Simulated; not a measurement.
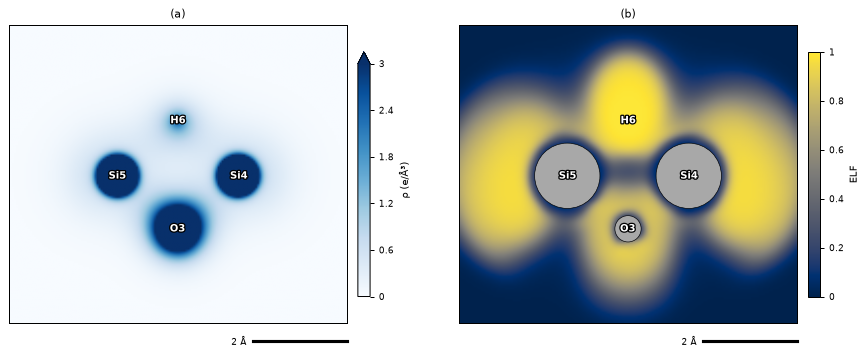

*F2HOSi2 (charge −1). (a) electron density; (b) electron localisation function on the plane of atoms Si4, O3 and Si5. Grey discs cover the atomic cores in the ELF map.*

Geometry: PBE0-D3(BJ)/def2-SVPD.

Theory: isolated molecule in a Gaussian basis; Kohn-Sham density functional theory, functional PBE0.

| atom | x (Å) | y (Å) | z (Å) |
| --- | --- | --- | --- |
| F | -0.0835 | 2.7908 | 0.4525 |
| F | -0.0077 | -1.7713 | -0.2715 |
| O | -1.2751 | 0.5600 | -0.3548 |
| Si | -0.5157 | -0.5122 | 0.7661 |
| Si | 0.1003 | 1.5449 | -0.7025 |
| H | 0.9025 | 0.4710 | 0.4340 |

> What do the fields say about this system?

The section cuts through O, Si and H sites.
Si–O (1.73 Å): ρ at the midpoint is about 1 e/Å³; the ELF peaks at about 0.85 between the atoms, as expected for a polar covalent bond.
Si–H (1.76 Å): the density is about 0.48 e/Å³ at the midpoint; the ELF climbs to about 1 towards the hydrogen, as it does in any bond to H.
The ELF also peaks beside O3, Si5 and Si4, away from the bonds: lone-pair regions.

Timing: the run behind this (6 atoms in its input) needed 5.1 s (wall time) on 2 threads of Intel Xeon 6975P-C (Granite Rapids). The command was `dft run input.yaml --threads 2 --pin off --max-ram 4350MiB --events-out events.jsonl --progress --plain --runs-dir runs`. The host was shared with other jobs. The program was a development build.
